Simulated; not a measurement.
**LaAs (model cell, started as CsCl type): phonon inputs changed**

Wanted: the effect of changed and faulty phonon settings on LaAs (model cell, started as CsCl type).

Main program and level: unnamed code; DFT PBEsol, scalar-relativistic, plane waves, PAW.

The structure was built from a prototype and need not be the compound's stable phase.

## Step 1: The structure

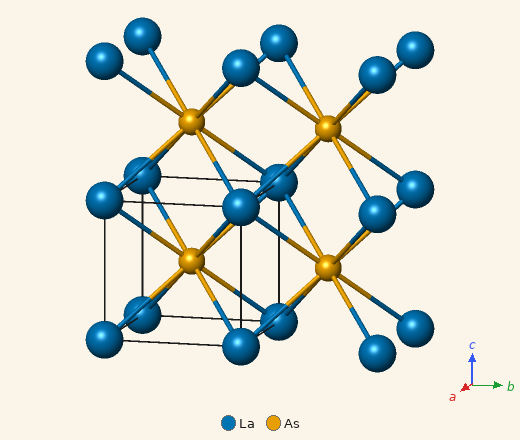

The starting structure, seen slightly off an axis (lanthanum blue, arsenic orange). 1×2×2 cells are drawn. Some periodic images of atoms are drawn too.

## Step 2: Linear response at the zone centre

The cell comes from relaxations at this level that are not shown. The zone centre comes first: it holds the modes that light can see, as far as symmetry allows. No field response is asked, since the mesh shows no gap.

input.yaml

```yaml
crystal:
  lattice:
    - [3.6857417172, 0.0, 0.0]
    - [0.0, 3.6857417172, 0.0]
    - [0.0, 0.0, 3.6857417172]
  atoms:
    - { symbol: La, position: [0.0, 0.0, 0.0] }
    - { symbol: As, position: [0.5, 0.5, 0.5] }
kpoints:
  mp_grid: { grid: [12, 12, 12] }
hamiltonian:
  xc: pbesol
scf:
  occupations: { method: methfessel_paxton, width: 0.15 }
output:
  eigenvalues: true
phonons:
  method: dfpt
```

The run is started by

```console
$ dft run input.yaml --threads 4 --pin off --max-ram 7168MiB --backend cpu --events-out ev --progress --plain --runs-dir out
```

Numbers of over 12 decimals in the logs are rounded to 6 here.

Log:

```text
Engine: dft, aarch64-unknown-linux-gnu
Pseudopotentials: kind: paw
Pseudopotential: La, paw, valence charge 11, recommended cutoff 420 eV (normal), La.paw
Pseudopotential: As, paw, valence charge 15, recommended cutoff 420 eV (normal), As.paw
Functional definition: PBEsol
  exchange = pbesol_x
  correlation = pbesol_c
Crystal: 2 atoms, lattice volume = 50.070 Å³
Basis set: ecut = 420 eV, 949 PW (Γ), exchange–correlation on 50×50×50 points (8 copies of the dense FFT grid, shifted against one another)
Bands: 17, of which v1, the nominal top of the filled ones, is band 13 counted from 1 (12 counted from 0)
Symmetry: 48 space group operations
k-points: 196 of 1728 (irreducible under 8 space group operations, time reversal used)
Non-local potential: La, projectors of the file, l = 0: 3, l = 1: 2, l = 2: 2, l = 3: 3
Non-local potential: As, projectors of the file, l = 0: 2, l = 1: 2, l = 2: 3, l = 3: 1
PAW form: soft (Blöchl's): semilocal exchange-correlation on the pseudo side does not see the compensation charge
PAW frozen core: La, regenerated for the run's functional, and the local potential with it (the file was generated under x = pbe(κ = 0.804, μ = 0.219515), c = pbe(β = 0.066725))
PAW frozen core: As, regenerated for the run's functional, and the local potential with it (the file was generated under x = pbe(κ = 0.804, μ = 0.219515), c = pbe(β = 0.066725))
PAW one-centre angular grid: La, 590 points (default); XC on 64 Gauss nodes
PAW one-centre angular grid: As, 590 points (default); XC on 64 Gauss nodes
Initial density: superposition of atomic densities (neutral atoms: chi_scale 0, normalization atom), corrected by the library's trained network
Initial wavefunctions: pseudopotential atomic-orbital guess
Functional: x = pbesol(κ = 0.804, μ = 0.123457), c = pbesol(β = 0.046)
SCF iter   1: F=—  HF=-10976.752202 eV  |F-HF|=—  |Δ(HF+E_count)|=         —  Δρ=6.34e-3  dr2=2.94e-2  ethr=1.77e-3  ⟨swp⟩=4.0  Hψ=13036  notcnv=0
preconditioner: auto → Kerker (q_TF=auto, 2.446 Å⁻¹)  [metal: Δε(μ)=0.045 eV  Ē_g=10.908 eV  σ=0.150 eV  W_gap=0.25  n_scr=18 (ndim 8)  ℏωp=19.6 eV  f_vac=0.000  D(μ)=0.83/eV (n_scr^D=6)]
SCF iter   2: F=—  HF=-10976.747046 eV  |F-HF|=—  |Δ(HF+E_count)|=   5.16e-3  S|Δr|=    0.00e0  Δρ=3.67e-3  dr2=9.01e-3  ethr=1.13e-4  ⟨swp⟩=1.0  Hψ=4900  notcnv=0
SCF iter   3: F=—  HF=-10976.745320 eV  |F-HF|=—  |Δ(HF+E_count)|=   1.73e-3  S|Δr|=    0.00e0  Δρ=7.62e-4  dr2=3.39e-4  ethr=3.47e-5  ⟨swp⟩=2.0  Hψ=6603  notcnv=0
SCF iter   4: F=—  HF=-10976.745126 eV  |F-HF|=—  |Δ(HF+E_count)|=   1.94e-4  S|Δr|=    0.00e0  Δρ=4.57e-4  dr2=7.59e-5  ethr=1.30e-6  ⟨swp⟩=2.0  Hψ=5880  notcnv=0
SCF iter   5: F=—  HF=-10976.745145 eV  |F-HF|=—  |Δ(HF+E_count)|=   1.90e-5  S|Δr|=    0.00e0  Δρ=9.20e-5  dr2=3.30e-6  ethr=2.92e-7  ⟨swp⟩=2.1  Hψ=5850  notcnv=0
SCF iter   6: F=—  HF=-10976.745144 eV  |F-HF|=—  |Δ(HF+E_count)|=   4.76e-7  S|Δr|=    0.00e0  Δρ=2.49e-5  dr2=1.81e-7  ethr=1.27e-8  ⟨swp⟩=2.0  Hψ=5776  notcnv=0
SCF iter   7: F=—  HF=-10976.745144 eV  |F-HF|=—  |Δ(HF+E_count)|=   2.60e-7  S|Δr|=    0.00e0  Δρ=2.49e-6  dr2=1.96e-9  ethr=6.98e-10  ⟨swp⟩=2.4  Hψ=5337  notcnv=0
SCF iter   8: F=—  HF=-10976.745144 eV  |F-HF|=—  |Δ(HF+E_count)|=  8.28e-10  S|Δr|=    0.00e0  Δρ=4.39e-7  dr2=8.79e-11  ethr=7.55e-12  ⟨swp⟩=2.0  Hψ=4118  notcnv=0
SCF iter   9: F=-10976.745144 eV  HF=-10976.745144 eV  |F-HF|=5.46e-12  |Δ(HF+E_count)|=  9.09e-12  S|Δr|=    0.00e0  Δρ=9.78e-8  dr2=2.41e-12  ethr=1.00e-12  ⟨swp⟩=6.0  Hψ=15737  notcnv=0
SCF 1 converged in 9 iterations: F = -10976.745144 eV  dr2 = 2.41e-12
  greatest PAW one-centre occupation: 0.999 electrons in one spin orbital (limit 2), on the As atom at site 1 (counted from 0), in its partial waves of l = 2
DFPT response loops at Γ: preconditioner auto → Kerker (q_TF=auto, 2.446 Å⁻¹) (partly filled bands, converged f_vac=0.000); β = 1.00, the filter's whole step (`scf.mixing.beta` (0.50) is not read by the response loops under this deck's `scf.mixing.preconditioner`; to damp them name `kerker` or `kerker_dos`, under which they read `scf.mixing.beta`, and type it under 1.00, their step now; both keys bind the ground state too); Broyden in place of MSR1
SCF converged after 9 iterations
Stability not checked: this state was not tested for a lower state beside it, because cold or Methfessel-Paxton smearing, or corrected tetrahedra, fill the levels in a way that the test cannot read (fill_not_monotonic; see scf.lower_state_search)
Free energy (F): -10976.745144 eV
Harris-Foulkes:  -10976.745144 eV  (|F-HF|=5.46e-12)
Internal energy: -10976.745759 eV  (E = F + TS)
E sigma→0 (E₀):  -10976.745298 eV
Entropy (-TS):   0.000615 eV (0.308 meV/atom)
Fermi energy:    12.564583 eV
Step filling:    the computed levels leave a gap of 0.0000 eV = 0.0 smearing widths at the electron count; against every level under it full and every level over it empty, smearing changes F+E_penalty+E_count by -0.580 meV and its σ→0 estimate by -0.733 meV
--- Per-component energies (eV) ---
  E_band       = -209.801385
  E_kinetic    = 297.164094
  E_local      = -1985.300635  (includes V_loc(G=0)·N_el)
  E_nonlocal   = -569.719669
  E_hartree    = 1055.798173
  E_xc         = -218.145899
  E_vxc        = -228.003234  (∫ρ·V_xc dr)
  E_paw        = -7123.037713  (= ΣΔE_a)
  E_vpaw       = 164.461734  (= ΣTr[D̂ρ^β])
  E_aug_tail   = 0.000007  (compensation charges beyond the density's cutoff)
  E_ewald      = -2434.640055
  E_core_change = 1.135938  (= ΣΔE_core)
  E_smearing   = 0.000615  (= −TS)
  E_closure    = -0.000000  (closes the sum)
  Σ components = -10976.745144   (vs F -10976.745144, Δ=0.00e0)
--- Band table (eV; the first three rows and the last of 196) ---
  k-point 0: bands = [... 9 lower, 1.7949, 11.7315, 11.7315, 12.8529, 12.8529, 12.8529, 14.7764, 14.7764]
  k-point 1: bands = [... 9 lower, 1.8968, 11.5574, 11.7775, 12.7756, 12.7756, 12.8426, 14.7553, 14.7754]
  k-point 2: bands = [... 9 lower, 2.1711, 10.8877, 11.9109, 12.5617, 12.5617, 13.1861, 14.6903, 14.7742]
  k-point 195: bands = [... 9 lower, 3.7399, 8.5808, 8.5808, 8.5808, 14.8044, 14.8044, 14.8044, 15.1147]
--- Phonons (Γ-DFPT): 2 representative perturbations + reference, on 196 of 1728 k-points (Σ response iterations 6) ---
  k mesh reduced under 8 symmetry operations, with k and −k counted as one. Each operation leaves every solved perturbation unchanged. A smaller set is not used because it would not reduce the number of displacements times k-points to solve
  ASR residual: 1.206e-4 → 0.000e0 eV/Å²; symmetrization residual: 3.000e-6 eV/Å²
  ASR residual per site (eV/Å²): 1.06e-4 1.21e-4
  Γ frequencies (cm⁻¹): 0.00 0.00 0.00 87.64 87.64 87.64
  non-analytic LO–TO correction: not included (Born effective charges unavailable; polar crystals: no LO–TO splitting at Γ)
```

Wall time 16 s (4 threads of Arm Neoverse V2, shared host); peak memory 0.86 GiB.

The column dr2 measures how far the density is from self-consistency, as an energy; F and HF (Harris–Foulkes) agree once it is small.

This step gave:

* volume per atom: 25.03 Å³
* gap on the k-mesh: 0 eV
* sum-rule residual before enforcement: 1.21e-4 eV/Å²
* point group: m-3m
* highest optical mode at the zone centre (no LO-TO term): 87.64 cm⁻¹
* lowest optical zone-centre mode: 87.64 cm⁻¹

Patterns of degenerate modes are one choice out of their space. Modes at Γ, with each element's share of the kinetic energy:

```csv
mode,frequency (cm⁻¹),symmetry,La %,As %
1,0.0,acoustic,65,35
2,0.0,acoustic,65,35
3,0.0,acoustic,65,35
4,87.6,T1u,35,65
5,87.6,T1u,35,65
6,87.6,T1u,35,65
```

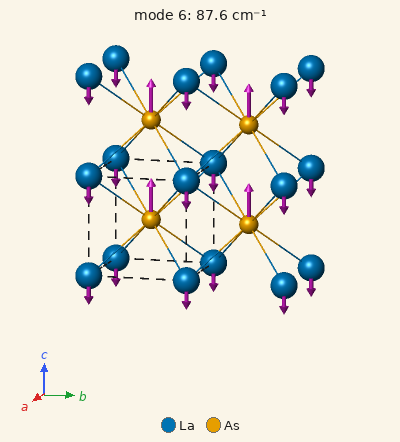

Displacement patterns of mode 6 at Γ; arrows are exaggerated. 1×2×2 cells are drawn. Some periodic images of atoms are drawn too.

Before it was imposed, the acoustic sum rule was missed by 1.2e-4 eV/Å². Small misses are needed for a sound result but don't prove that mesh and cutoff are converged. The lowest optical mode is real, 87.6 cm⁻¹.

## Step 3: Response at finite wavevector

Stability and thermal properties need the whole zone. Linear response on a 4×4×4 q mesh gives force constants as far as a supercell of that size would.

Changes to input.yaml since step 2:

```diff
@@ -18 +18,8 @@
   method: dfpt
+  qmesh: [4, 4, 4]
+  temperatures: { t_max: 1000, t_step: 50 }
+  qpath:
+    path:
+      - [[0.0, 0.0, 0.0], [0.0, 0.5, 0.0], [0.5, 0.5, 0.0], [0.0, 0.0, 0.0], [0.5, 0.5, 0.5], [0.0, 0.5, 0.0]]
+      - [[0.5, 0.5, 0.5], [0.5, 0.5, 0.0]]
+    npoints: 10
```

Log:

```text
[...]
Crystal: 2 atoms, lattice volume = 50.070 Å³
Basis set: ecut = 420 eV, 949 PW (Γ), exchange–correlation on 50×50×50 points (8 copies of the dense FFT grid, shifted against one another)
Bands: 17, of which v1, the nominal top of the filled ones, is band 13 counted from 1 (12 counted from 0)
Symmetry: 48 space group operations
k-points: 84 of 1728
[...]
SCF iter   1: F=—  HF=-10976.752201 eV  |F-HF|=—  |Δ(HF+E_count)|=         —  Δρ=6.35e-3  dr2=2.94e-2  ethr=1.77e-3  ⟨swp⟩=4.0  Hψ=5591  notcnv=0
[...]
SCF iter  10: F=-10976.745144 eV  HF=-10976.745144 eV  |F-HF|=1.82e-12  |Δ(HF+E_count)|=    0.00e0  S|Δr|=    0.00e0  Δρ=2.50e-8  dr2=2.57e-13  ethr=1.00e-12  ⟨swp⟩=5.2  Hψ=5608  notcnv=0
SCF 1 converged in 10 iterations: F = -10976.745144 eV  dr2 = 2.57e-13
[...]
iter 1 solved again at ethr=3.30e-8 eV; its pass at ethr=3.10e-3 eV (dr2=8.59e-6 eV) is discarded
SCF iter   1: F=—  HF=-10976.745144 eV  |F-HF|=—  |Δ(HF+E_count)|=         —  Δρ=2.49e-7  dr2=2.30e-11  ethr=3.30e-8  ⟨swp⟩=3.1  Hψ=10355  notcnv=0
eigensolver tolerance schedule: the retry pair's looser diagonalisation over-reported the residual by 373656.80 of it (diagonalisation noise at an unbounded share of the residual, at the tolerance the schedule requests for it); recorded, not acted on — ethr = c·dr2/N_el stays at c = 1.0e-1
[...]
SCF iter   2: F=—  HF=-10976.745144 eV  |F-HF|=—  |Δ(HF+E_count)|=   1.90e-8  S|Δr|=    0.00e0  Δρ=1.67e-7  dr2=2.01e-11  ethr=1.00e-12  ⟨swp⟩=3.2  Hψ=3657  notcnv=0
[...]
SCF iter   4: F=-10976.745144 eV  HF=-10976.745144 eV  |F-HF|=3.64e-12  |Δ(HF+E_count)|=  9.09e-12  S|Δr|=    0.00e0  Δρ=5.54e-8  dr2=1.31e-12  ethr=1.00e-12  ⟨swp⟩=3.0  Hψ=3255  notcnv=0
SCF 2 converged in 4 iterations: F = -10976.745144 eV  dr2 = 1.31e-12
phonons: the bands overlap, so this run is a metal and interpolates without the dipole-dipole term. If the crystal is really an insulator or semiconductor, its LO-TO splitting is missing
NSCF: frozen V_eff on 84 k-points
WARN: eigensolver did not converge in 3 slots of this pass, the one above among them; of largest residual over every band (k=44): 1 band(s) unlocked (lowest unlocked band 16, counted from 0; max residual 2.07e-5 eV among the unlocked bands, 2.07e-5 eV over every band); of lowest unlocked band (k=44): band 16
[...]
DFPT response loops at q = (0, 0, 0) (fractional): preconditioner auto → Kerker (q_TF=auto, 2.446 Å⁻¹) (partly filled bands, converged f_vac=0.000); β = 1.00, the filter's whole step (`scf.mixing.beta` (0.50) is not read by the response loops under this deck's `scf.mixing.preconditioner`; to damp them name `kerker` or `kerker_dos`, under which they read `scf.mixing.beta`, and type it under 1.00, their step now; both keys bind the ground state too); Broyden in place of MSR1
[...]
SCF converged after 10 iterations
[...]
Free energy (F): -10976.745144 eV
[...]
Internal energy: -10976.745759 eV  (E = F + TS)
E sigma→0 (E₀):  -10976.745298 eV
Entropy (-TS):   0.000615 eV (0.308 meV/atom)
Fermi energy:    12.564583 eV
[...]
--- Band table (eV; the first three rows and the last of 84) ---
  k-point 0: bands = [... 9 lower, 1.7949, 11.7315, 11.7315, 12.8529, 12.8529, 12.8529, 14.7764, 14.7764]
  k-point 1: bands = [... 9 lower, 1.8968, 11.5574, 11.7775, 12.7756, 12.7756, 12.8426, 14.7553, 14.7754]
  k-point 2: bands = [... 9 lower, 2.1711, 10.8877, 11.9109, 12.5617, 12.5617, 13.1861, 14.6903, 14.7742]
  k-point 83: bands = [... 9 lower, 3.7399, 8.5808, 8.5808, 8.5808, 14.8044, 14.8044, 14.8044, 15.1147]
--- Phonons (Γ-DFPT): 2 representative perturbations + reference (Σ response iterations 6) ---
  ASR residual: 2.592e-5 → 0.000e0 eV/Å²; symmetrization residual: 1.319e-6 eV/Å²
  ASR residual per site (eV/Å²): 2.59e-5 8.17e-6
  Γ frequencies (cm⁻¹): 0.00 0.00 0.00 87.64 87.64 87.64
--- Phonons (arbitrary-q DFPT): 10 irreducible q on the 4×4×4 mesh ---
  q = [0.0000, 0.0000, 0.0000] (star 1, of the zone-centre solve; hermiticity 1.92e-6, symmetrization 6.17e-11): -0.00 0.00 0.00 87.64 87.64 87.64
  q = [0.0000, 0.0000, 0.2500] (star 6, 4 solved perturbations in 1848 linear systems a pass and spin channel, the states on 588 of 1728 k-point pairs; hermiticity 4.51e-7, symmetrization 3.97e-13): -46.60 -46.60 84.01 97.17 97.17 149.35
[...]
q = [0.0000, 0.2500, -0.5000] (star 12, 6 solved perturbations on 588 of 1728 k-point pairs; hermiticity 8.63e-7, symmetrization 1.22e-13): -67.49 66.49 87.53 102.05 137.80 159.36
[...]
sum rule: each row above includes the acoustic sum rule's correction from the zone centre's row sums; it moved no ω² by more than (0.23 cm⁻¹)²
  mesh force constants: q→R imaginary residual 2.43e-18; ASR residual 2.592e-5 → 0.000e0 eV/Å²; symmetrization residual 2.887e-15 eV/Å²
  interpolated dispersion: 62 rows × 6 modes
  density of states and harmonic sums: on the 20×20×20 q-mesh, interpolated from the force constants of a 4×4×4 supercell (no non-analytic term)
  largest difference from the sums on the solved wave vectors: F 1.13e-2 eV, S 2.20e-5 and C_V 1.07e-5 eV/K
  zero-point energy: 0.034329 eV/cell   skipped modes (ω ≤ 0): 253, of them read as no rigid motion or as one in doubt: 250 (8.734e-1 modes/cell left out, lowest -70.81 cm⁻¹)   left out of the sums: 1.46e-1 of the cell's modes: C_V's classical limit lies that fraction below 3 k_B per atom; for a crystal, a wire or a layer, F and S can be off by more, and a phonons.interpolated_qmesh denser along its periods is the remedy for the sampling
```

The job ended after 7.7 min (4 threads; peak memory 2.5 GiB; 30 min of CPU time).

Numbers from this step:

```
sum-rule residual before enforcement                    : 2.59e-5 eV/Å²
lowest frequency on the path                            : -70.81 cm⁻¹
highest frequency on the path or at a solved wavevector : 169.2 cm⁻¹
lowest mode on the q mesh (acoustic modes at Γ apart)   : -70.05 cm⁻¹
```

Frequencies (cm⁻¹) solved at each irreducible wavevector; negative means imaginary. Frequencies by wavevector, by row:

```csv
q in reciprocal lattice units,star,mode 1,mode 2,mode 3,mode 4,mode 5,mode 6
0 0 0,1,0,0,0,87.6,87.6,87.6
0 0 0.25,6,-46.6,-46.6,84,97.2,97.2,149.3
0 0 -0.5,3,-63.4,-63.4,103.8,103.8,119,169.2
0 0.25 0.25,12,-64.8,65.9,77.3,94.7,137.4,147.4
0 0.25 -0.5,12,-67.5,66.5,87.5,102,137.8,159.4
0 -0.5 -0.5,3,-70,62.2,91.6,91.6,157.1,157.1
0.25 0.25 0.25,8,68.3,68.3,72.9,135.6,135.6,139.2
0.25 0.25 -0.5,12,59.8,68.9,93,130.6,131.4,154.3
0.25 -0.5 -0.5,6,65.5,93,93,113.7,146.9,146.9
-0.5 -0.5 -0.5,1,102.5,102.5,102.5,142.1,142.1,142.1
```

Symmetry leaves 10 wavevectors to solve. The lowest mode among them, the acoustic zeros apart, lies at q = (0, -0.5, -0.5) and is imaginary, 70.0i cm⁻¹, so the energy falls along it.

## Step 4: Test: a key typed from memory

The change under test: a key typed from memory. Against the base run the input also has no q mesh and a cap on SCF iterations.

input.yaml, the sections that differ from step 3:

```yaml
scf:
  occupations: { method: methfessel_paxton, width: 0.15 }
  max_iter: 60
phonons:
  method: dfpt
  qgrid: [2, 2, 2]
# crystal, kpoints, hamiltonian, output: as in step 3
```

Log:

```text
Error: YAML parse error: error: line 20 column 3: unknown field `qgrid`, expected one of method, supercell, amplitude, qpath, qmesh, interpolated_qmesh, qpoints, eigenvectors, temperatures, dr2_threshold, exx_dynamical_matrix_threshold, symmetry_images, mixed_precision, dielectric, raman, dynamical_quadrupoles, non_analytic_term, field_mesh, carrier_screening, isolated, response_accuracy, lo_to_directions, rigid_moti [...]
  --> <input>:20:3
   |
18 | phonons:
19 |   method: dfpt
20 |   qgrid: [2, 2, 2]
   |   ^ unknown field `qgrid`, expected one of method, supercell, amplitude, qpath, qmesh, interpolated_qmesh, qpoints, eigenvectors, temperatures, dr2_threshold, exx_dynamical_matrix_threshold, symmetry_images, mixed_precision, dielectric, raman, dynamical_quadrupoles, non_analytic_term, field_mesh, carrier_screening, isolated, response_accuracy, lo_to_directions, rigid_motions, displaced_sites, displacement_patterns, masses, electron_phonon_deformation_potentials, third_order, lattice_thermal_conductivity, electrical_resistivity, superconductivity, electron_phonon_force_constants, electron_occupations, carrier_mobility, self_consistent, thermal_expansion, commensurate_couplings
```

It took 0.01 s on 4 threads; peak memory 0.13 GiB.

The program refused the input before any cycle.

The program's message: “Error: YAML parse error: error: line 20 column 3: unknown field `qgrid`, expected one of method, supercell, amplitude, qpath, qmesh, interpolated_qmesh, qpoints, eigenvectors, temperatures, dr2_thresh …”

A key was misspelt on purpose.

(Part 1 of 2 ends here.)

[Logs are printed without paths, hosts, clocks, repeated set-up lines and the standing remarks that a program may print on its own settings, such as how far it seeks lower states.]

[Hosts, paths, dates, database ids (printed as entryN), source tags and the programs' standing remarks are cut or masked in the printed files.]
